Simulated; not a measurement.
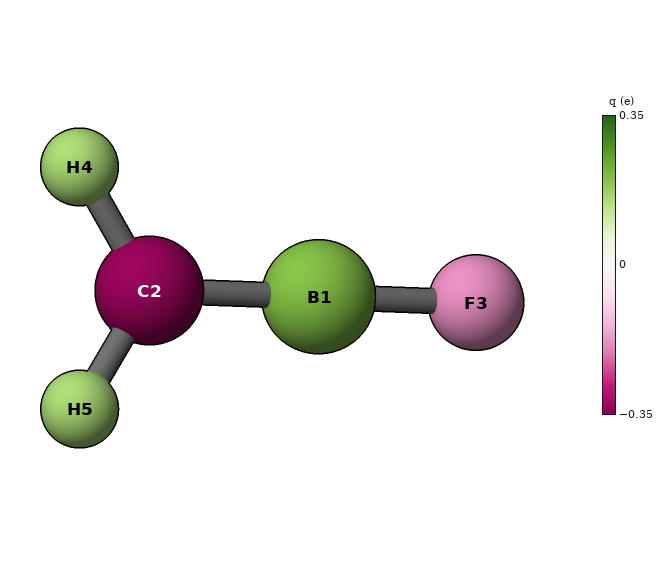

Atoms are coloured by their Mulliken charges. The computed structure is the end point of a PBE0-D4/def2-TZVP optimisation. Level of theory: RKS PBE0-D4/def2-TZVP.

List the Mulliken charges.

```
atom  value (e)
  B1       0.20
  C2      −0.33
  F3      −0.18
  H4       0.16
  H5       0.16
```

Mulliken values depend strongly on the basis set and can even reverse the polarity of a bond.

The PBE0-D4/def2-TZVP vibrational analysis behind this (5 atoms in its input) took 21 s of wall time on 2 threads of Arm Neoverse V1. The host was shared with other jobs. The program was a development build.
